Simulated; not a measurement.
**CH₂AlClO (SMILES O=[CH][AlH][Cl]): density, localisation and related maps**

Input file:

```
crystal:
  periodic: [false, false, false]
  atoms:
    - { symbol: O, position_ang: [0.94302, -1.3598, -0.59227] }
    - { symbol: C, position_ang: [1.03457, -0.16224, -0.38247] }
    - { symbol: Al, position_ang: [-0.78404, 0.3844, 0.34574] }
    - { symbol: Cl, position_ang: [-2.18434, -1.04375, 0.53138] }
    - { symbol: H, position_ang: [2.00621, 0.32732, -0.61886] }
    - { symbol: H, position_ang: [-1.01543, 1.85407, 0.71649] }
basis:
  gaussian: { orbitals: "6-31G" }
hamiltonian:
  xc: b3lyp
relax:
  f_tol: 0.02
  max_steps: 40
scf:
  lower_state_search: "off"
output:
  orbitals: {}
```

Run with:

```sh
dft run input.yaml --threads 1 --pin off --max-ram 2048MiB --backend cpu --events-out ev --progress --plain --runs-dir out
```

The fields are those of the run's last geometry, not of the input's.

Theory: RKS B3LYP/6-31G.

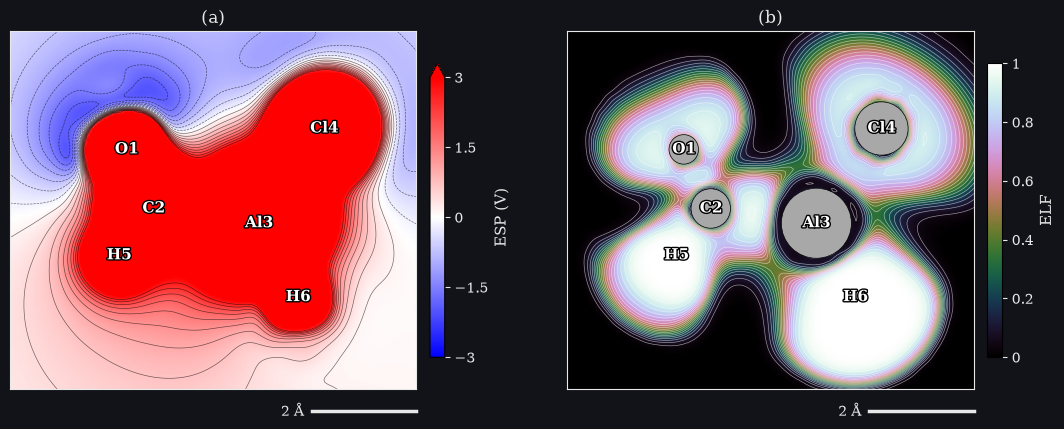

Figure 1. (a) electrostatic potential; (b) ELF on the molecular plane. Grey discs cover the atomic cores in the ELF map.

Question: Describe what can be read from this map.

Answer:
- The plane passes through O, C, Al, Cl and H nuclei.
- C–O (1.24 Å): the ELF peaks at about 0.85 between the atoms: a short, strongly polar bond.
- C–Al (2.04 Å): the ELF peaks at about 0.95 between the atoms (a shared but strongly polarised pair).
- Al–Cl (2.20 Å): the ELF peaks at about 0.85 in the valence shell of Cl, 0.9 Å from its nucleus, and is about 0.75 at the midpoint.
- C–H (1.11 Å): the ELF climbs to about 1 towards the hydrogen, as it does in any bond to H; an ordinary covalent bond to hydrogen.
- Al–H (1.59 Å): the ELF climbs to about 1 towards the hydrogen.
- The ELF also peaks beside O1 and Cl4, away from the bonds: lone-pair regions.
- In this plane, outside the dense part of the molecule, the potential is most negative (−2.0 V) near O1.

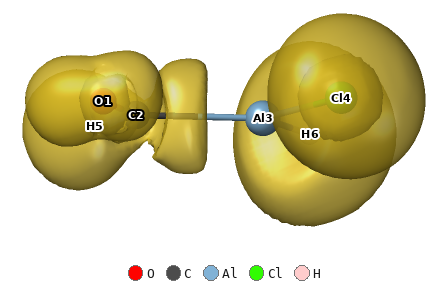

Figure 2. Isosurface of the ELF at 0.75 (yellow), seen from one side. Only the valence region is drawn (cores and ρ < 0.01 e/Å³ removed).

Question: Describe the localisation domains.

Answer: The surface consists of two regions around hydrogen nuclei, one region on Cl in which the atom's valence shell and bonds are merged and one region on O in which the atom's valence shell and bonds are merged.

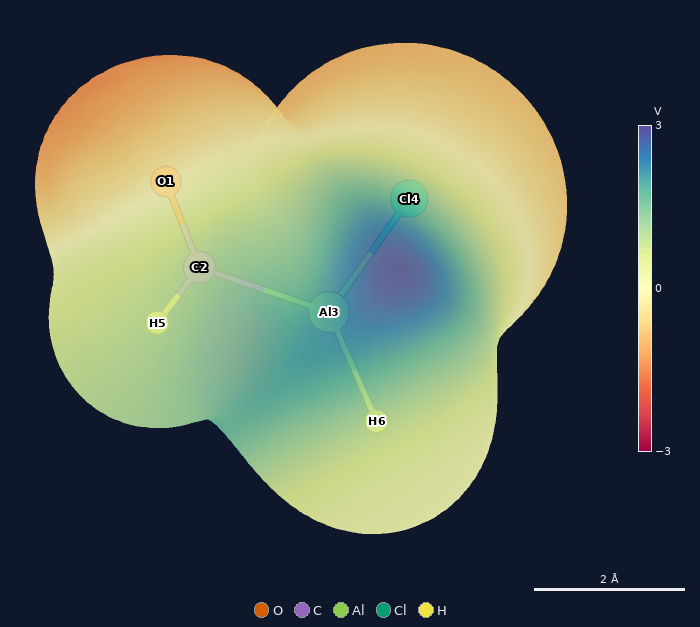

Figure 3. The molecular electrostatic potential painted on the density surface at 0.001 e/bohr³, seen at a tilt; the colour scale runs from red (negative) to blue (positive).

Question: Describe the electrostatic potential map.

Answer: The most negative region (about −1.5 V) lies over O1, the most positive (about +2.8 V) over Al3. O1 is a likely acceptor of a hydrogen bond.

The B3LYP/6-31G relaxation behind this (6 atoms in its input) took 15 s of wall time on one thread of Intel Xeon Platinum 8581C (Emerald Rapids), with a peak memory of 0.17 GiB. The host was shared, and the program was a development build.
